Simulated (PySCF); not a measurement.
## Electronic structure of C2H8F2GeSi (SMILES FC(F)[SiH2][CH2][GeH3]) in real space

| atom | x (Å) | y (Å) | z (Å) |
| --- | --- | --- | --- |
| F | 2.7676 | 1.4200 | -0.2772 |
| C | 1.4934 | 0.9920 | -0.4845 |
| F | 1.5330 | 0.2193 | -1.6117 |
| Si | 0.8423 | -0.0474 | 1.0151 |
| C | -0.5268 | -1.1339 | 0.2894 |
| Ge | -1.7697 | -0.1656 | -0.9011 |
| H | 0.8942 | 1.8791 | -0.7364 |
| H | 1.9774 | -0.8199 | 1.5203 |
| H | 0.3600 | 0.9344 | 1.9904 |
| H | -0.0803 | -1.9452 | -0.2861 |
| H | -1.0974 | -1.5950 | 1.0949 |
| H | -2.3977 | 0.9896 | -0.1837 |
| H | -2.8800 | -1.0802 | -1.3230 |
| H | -1.1167 | 0.3524 | -2.1337 |

Geometry: GFN2-xTB.

Level of theory: PySCF, CAM-B3LYP/def2-SVPD, SCF density, gas phase.

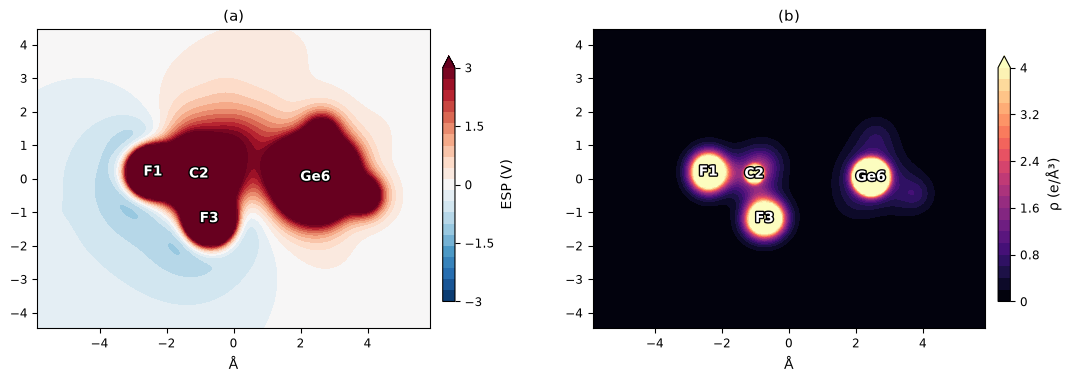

Figure 1. (a) electrostatic potential; (b) electron density on the plane of atoms F1, C2 and F3.

### What does the map show?

- Atoms in the plane: F, C and Ge.
- C–F (1.36 Å): ρ is about 2.2 e/Å³ halfway, with its minimum of 1.7 e/Å³ about 0.5 Å from C.
- In this plane, outside the dense part of the molecule, the potential is most negative (−1.0 V) near F1.

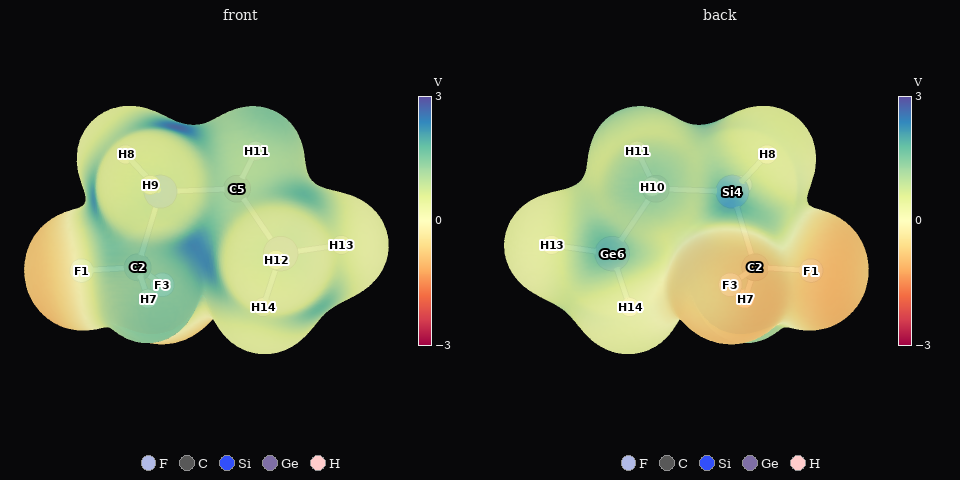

Figure 2. The molecular electrostatic potential painted on the density surface at 0.004 e/bohr³, seen from the front and from behind; red is negative and blue positive.

### Which sites attract a positive test charge, and which a negative one?

A positive charge is drawn to the negative regions and a negative charge to the positive ones. The most negative region (about −1.0 V, or −23 kcal/mol for a unit charge) lies over F1 and F3, the most positive (about +2.4 V, or +55 kcal/mol for a unit charge) over Si4 and Ge6.

### How polar is the molecule by this calculation?

Its dipole moment is 2.39 D.

Time and hardware: the TDDFT CAM-B3LYP/def2-SVPD run behind this (14 atoms in its input) took 70 s of wall time on one thread of Arm Neoverse V1, with a peak memory of 0.96 GiB. The host was shared, so the time is rough.
